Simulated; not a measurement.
## Electronic structure of AlN (slab) in real space

```cif
data_structure
_symmetry_space_group_name_H-M 'P 1'
_symmetry_Int_Tables_number 1
_cell_length_a 2.9770
_cell_length_b 2.9770
_cell_length_c 28.0000
_cell_angle_alpha 90.000
_cell_angle_beta 90.000
_cell_angle_gamma 120.000
_cell_volume 214.90
loop_
_atom_site_label
_atom_site_type_symbol
_atom_site_fract_x
_atom_site_fract_y
_atom_site_fract_z
_atom_site_occupancy
Al1 Al 0.33333 0.66667 0.50766 1
N1 N 0.66667 0.33333 0.49234 1
```

Not relaxed (largest force 2.0 eV/Å).

These are results of DFT PBE+D3(BJ), scalar-relativistic, plane waves, PAW, not measurements.

In a PAW calculation such maps are meaningful between the atoms, not at the nuclei.

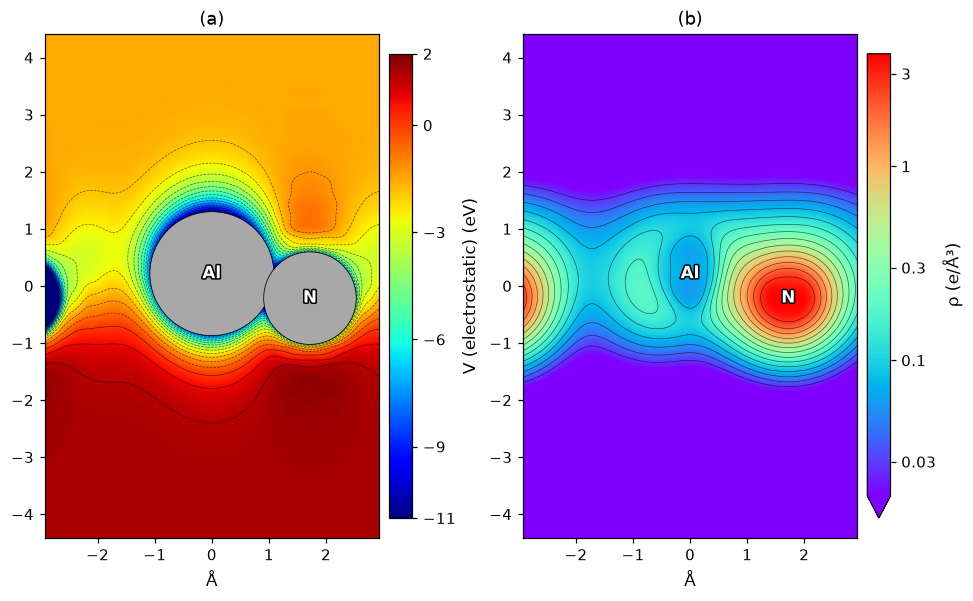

Figure 1. (a) electrostatic potential energy of an electron; (b) valence charge density (pseudo) on the (110) plane of the calculation cell, a cut from vacuum to vacuum. Grey discs cover the atomic cores in the potential map.

What do the fields say about this system?

Answer. The plane passes through Al and N nuclei. Al–N (1.77 Å): ρ at the midpoint is about 0.83 e/Å³. The density dies away to nearly zero in the vacuum.

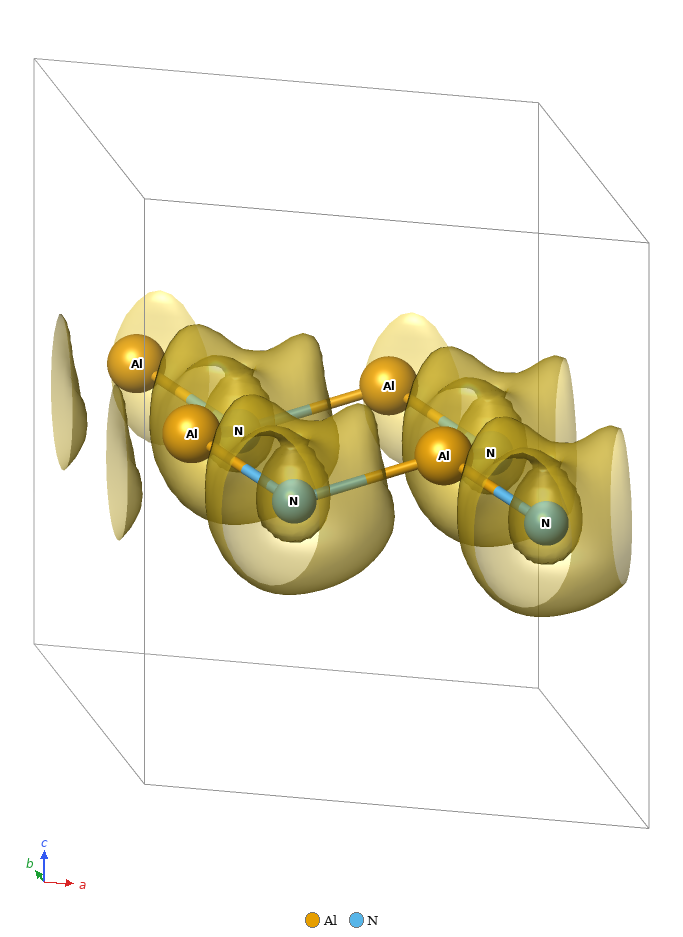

Figure 2. Isosurface of the electron localisation function at 0.7 (yellow), seen slightly off an axis. Core shells and regions of very low density are left out. Sticks mark near contacts.

Where are the electrons localised?

Answer. The surface consists of one region on N in which the atom's valence shell and bonds are merged, counted in one cell of 2 atoms. Counts are for one cell; the picture repeats the cell along the surface. Along the contacts the grid gives the following. Al–N (1.77 Å): the ELF peaks at about 0.90 in the valence shell of N, 0.7 Å from its nucleus, and is about 0.85 at the midpoint.

Does the calculation make it a metal, or give it a gap?

Answer. It is gapped, with a Kohn–Sham gap of 2.0 eV on the k-point mesh (the band edges may lie off the mesh, which would make the gap smaller).

Timing: the PBE+D3(BJ) single point behind this (2 atoms in its input) needed 4.3 s of wall time on one thread of Arm Neoverse V1. Launch command: `dft run input.yaml --threads 1 --pin off --max-ram 3072MiB --backend cpu --events-out ev --progress --plain --runs-dir out`. The host was shared, so the time is rough. The program was a development build.
